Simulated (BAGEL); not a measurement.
# LiO (SMILES [Li][O]) at NEVPT2(7,8)/def2-TZVPPD (density fitting with qzvpp-jkfit)

What is the vertical doublet–quartet gap of LiO at NEVPT2(7,8)/def2-TZVPPD (density fitting with qzvpp-jkfit)? 

The calculation is run with BAGEL 1.2.2.

3 further runs of the same task are left out: 3 that didn't finish.

## (1) The system as given

The species is LiO (2 atoms), meant as a doublet with charge 0. SMILES: `[Li][O]`. Geometry: relaxed at PBE0-D4/def2-TZVP.

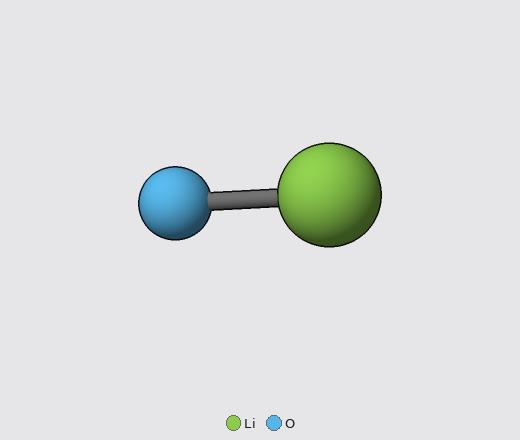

Viewed from a chosen angle; lithium green, oxygen blue.

## (2) The energy at NEVPT2(7,8)/def2-TZVPPD (density fitting with qzvpp-jkfit)

job.json reads:

```json
{ "bagel" : [

{
  "title" : "molecule",
  "basis" : "def2-tzvppd.json",
  "df_basis" : "qzvpp-jkfit",
  "angstrom" : "true",
  "geometry" : [
    { "atom" : "Li", "xyz" : [       0.000000,       0.000000,      -0.057440 ] },
    { "atom" : "O", "xyz" : [       0.000000,       0.000000,       1.623240 ] }
  ]
},

{ "title" : "hf", "charge" : 1 },

{ "title" : "casscf", "nstate" : 1, "nact" : 8, "nclosed" : 2, "nspin" : 1, "maxiter" : 200, "natocc" : "true" },

{ "title" : "nevpt2", "nstate" : 1, "nact" : 8, "nclosed" : 2, "nspin" : 1, "maxiter" : 200, "natocc" : "true", "ncore" : 1 }

]}
```

The basis set def2-TZVPPD is read from a file made from the Basis Set Exchange's data (not shown).

Command:

```
$ BAGEL_NUM_THREADS=1 BAGEL job.json > job.out
```

Log:

```text
* using 1 threads per process

  ===============================================================
  ===============================================================

  *** Geometry ***

  { "atom" : "Li", "xyz" : [      0.000000,      0.000000,     -0.108546 ] },
  { "atom" : "O", "xyz" : [      0.000000,      0.000000,      3.067479 ] },

  Number of auxiliary basis functions:      128

  Since a DF basis is specified, we compute 2- and 3-index integrals:
    o Being stored without compression. Storage requirement is 0.004 GB

  Number of basis functions:       62
  Number of electrons      :       11

    * METHOD: MOLECULE                             0.02

  *** RHF ***

  === Nuclear Repulsion ===
     7.5566158079

      * DIIS with orbital gradients will be used.

  === RHF iteration (def2-tzvppd.json) ===
      0        -81.90357570          0.01141513           0.00
      1        -81.92526958          0.00314197           0.00
      2        -81.92707046          0.00062691           0.00
[... 5 lines of this table left out ...]
      8        -81.92716633          0.00000001           0.00
    * SCF iteration converged.

    * Permanent dipole moment:
           (   -0.000000,     0.000000,     2.039076) a.u.

    * METHOD: HF                                   0.05

  ---------------------------
      CASSCF calculation
  ---------------------------

    * nstate   :      1
    * nclosed  :      2
    * nact     :      8
    * nvirt    :     52
  === CASSCF iteration (def2-tzvppd.json) ===

    * Using the second-order algorithm

      0  0       -82.27783684     2.52e-02      0.02

      1  0       -82.31889128     2.46e-03      0.06
[... 35 lines of this table left out ...]
     19  0       -82.41823852     6.44e-09      0.04

    * Second-order optimization converged. *

     guess   0:   closed 111.....             open ...1....

  === FCI iteration ===

      0  0       -82.30744699     9.47e-03      0.00
      1  0       -82.41091237     2.86e-03      0.00
      2  0       -82.41786649     6.42e-04      0.00
[... 9 lines of this table left out ...]
     12  0 *     -82.41823852     4.92e-11      0.00

     * ci vector, state   0, <S^2> = 0.7500
       222a....    -0.9815056374
       22.a2...    -0.0701782212
       2.2a.2..    -0.0607221190

    * METHOD: CASSCF                               0.96

    * freezing 1 orbital

  === DF-NEVPT2 calculation ===

    * 3-index integral transformation done
    * assembly done

      NEVPT2 correlation energy:   -0.1259549282      0.04

          (+0)     -0.0264649694
          (+0)'    -0.0003544899
          (+1)     -0.0009543408
          (+1)'    -0.0000105913
          (+2)     -0.0000346662
          (-1)     -0.0015831019
          (-1)'    -0.0339561499
          (-2)     -0.0625966189

      NEVPT2 total energy:        -82.5441934450

    * METHOD: NEVPT2                               5.25

  ===============================================================
```

It took 6.6 s on 1 thread of Arm Neoverse V2, shared host; peak memory 0.52 GiB.

## (3) The quartet

input.json reads:

```json
{ "bagel": [

{
  "title": "molecule",
  "basis": "def2-tzvppd.json",
  "df_basis": "qzvpp-jkfit",
  "angstrom": true,
  "geometry": [
    { "atom": "Li", "xyz": [    0.000000,    0.000000,   -0.057440 ] },
    { "atom": "O", "xyz": [    0.000000,    0.000000,    1.623240 ] }
  ]
},
{
  "title": "hf",
  "charge": 1
},
{
  "title": "casscf",
  "nstate": 1,
  "nact": 8,
  "nclosed": 2,
  "nspin": 3,
  "maxiter": 200,
  "natocc": true
},
{
  "title": "nevpt2",
  "nstate": 1,
  "nact": 8,
  "nclosed": 2,
  "nspin": 3,
  "maxiter": 200,
  "natocc": true,
  "ncore": 1
}

]}
```

The basis set def2-TZVPPD is read from a file made from the Basis Set Exchange's data (not shown).

Command:

```
$ BAGEL_NUM_THREADS=1 BAGEL input.json > input.out
```

Log:

```text
* using 1 threads per process

  ===============================================================
  ===============================================================

  *** Geometry ***

  { "atom" : "Li", "xyz" : [      0.000000,      0.000000,     -0.108546 ] },
  { "atom" : "O", "xyz" : [      0.000000,      0.000000,      3.067479 ] },

  Number of auxiliary basis functions:      128

  Since a DF basis is specified, we compute 2- and 3-index integrals:
    o Being stored without compression. Storage requirement is 0.004 GB

  Number of basis functions:       62
  Number of electrons      :       11

    * METHOD: MOLECULE                             0.02

  *** RHF ***

  === Nuclear Repulsion ===
     7.5566158079

      * DIIS with orbital gradients will be used.

  === RHF iteration (def2-tzvppd.json) ===
      0        -81.90357570          0.01141513           0.00
      1        -81.92526958          0.00314197           0.00
      2        -81.92707046          0.00062691           0.00
[... 5 lines of this table left out ...]
      8        -81.92716633          0.00000001           0.00
    * SCF iteration converged.

    * Permanent dipole moment:
           (   -0.000000,     0.000000,     2.039076) a.u.

    * METHOD: HF                                   0.05

  ---------------------------
      CASSCF calculation
  ---------------------------

    * nstate   :      1
    * nclosed  :      2
    * nact     :      8
    * nvirt    :     52
  === CASSCF iteration (def2-tzvppd.json) ===

    * Using the second-order algorithm

      0  0       -82.16718532     2.39e-02      0.01

      1  0       -82.22388989     1.39e-03      0.04
[... 41 lines of this table left out ...]
     22  0       -82.26442563     9.53e-09      0.04

    * Second-order optimization converged. *

     guess   0:   closed 11......             open ..111...

  === FCI iteration ===

      0  0       -82.22291051     1.03e-02      0.00
      1  0       -82.26391140     1.37e-03      0.00
      2  0       -82.26441982     1.47e-04      0.00
[... 7 lines of this table left out ...]
     10  0 *     -82.26442563     1.28e-11      0.00

     * ci vector, state   0, <S^2> = 3.7500
       22aaa...     0.9945841709

    * METHOD: CASSCF                               1.13

    * freezing 1 orbital

  === DF-NEVPT2 calculation ===

    * 3-index integral transformation done
    * assembly done

      NEVPT2 correlation energy:   -0.1328327681      0.04

          (+0)     -0.0265896597
          (+0)'    -0.0004973980
          (+1)     -0.0007353962
          (+1)'    -0.0000093182
          (+2)     -0.0000125101
          (-1)     -0.0015851131
          (-1)'    -0.0387350352
          (-2)     -0.0646683377

      NEVPT2 total energy:        -82.3972583938

    * METHOD: NEVPT2                               4.77

  ===============================================================
```

Wall time 6.3 s (1 thread of Arm Neoverse V2, shared host); peak memory 0.48 GiB.

## (4) Results

Level: NEVPT2(7,8)/def2-TZVPPD (density fitting with qzvpp-jkfit), 1 core orbital frozen.

| quantity | value |
| --- | --- |
| doublet: total energy | -82.54419 Eh |
| quartet: total energy | -82.39726 Eh |
| vertical energy of the quartet above the doublet | 3.998 eV |

At this shape the quartet lies 4.00 eV (386 kJ/mol) above the doublet.
